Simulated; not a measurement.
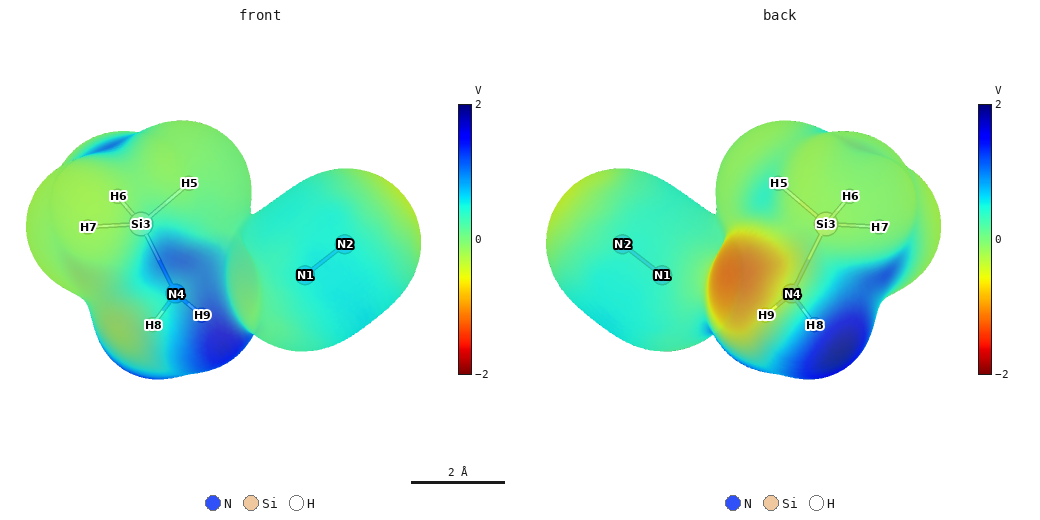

N2···H5NSi (SMILES N#N.[SiH3]N). The electrostatic potential painted on the density surface at 0.002 e/bohr³, seen from the front and from behind; red is negative and blue positive.

Geometry: PBE0-D4/def2-TZVP.

All numbers below come from RKS PBE0-D4/def2-TZVPPD.

```yaml
atoms:
  - { symbol: N, position_ang: [0.4576, -0.5404, -2.6947] }
  - { symbol: N, position_ang: [0.5432, 0.2135, -3.4760] }
  - { symbol: Si, position_ang: [0.2450, 0.5152, 1.1315] }
  - { symbol: N, position_ang: [-0.8576, -0.5779, 0.3931] }
  - { symbol: H, position_ang: [0.9853, 1.2159, 0.0503] }
  - { symbol: H, position_ang: [-0.5401, 1.4882, 1.9344] }
  - { symbol: H, position_ang: [1.2612, -0.0934, 2.0420] }
  - { symbol: H, position_ang: [-1.5646, -1.0267, 0.9526] }
  - { symbol: H, position_ang: [-0.5301, -1.1944, -0.3333] }
```

Q: Describe the electrostatic potential map.

A: The most negative region (about −1.2 V) lies over N4, the most positive (about +1.8 V) over H8. N4 is a likely acceptor of a hydrogen bond.

Cost: the PBE0-D4/def2-TZVPPD run behind this (9 atoms in its input) needed 0.95 s (wall time) on 4 threads of AMD EPYC 9R45. Launch command: `dft run in.yaml --threads 4 --pin off --events-out ev --progress --plain --max-ram 9574MiB`. The host was shared, and the program was a development build.
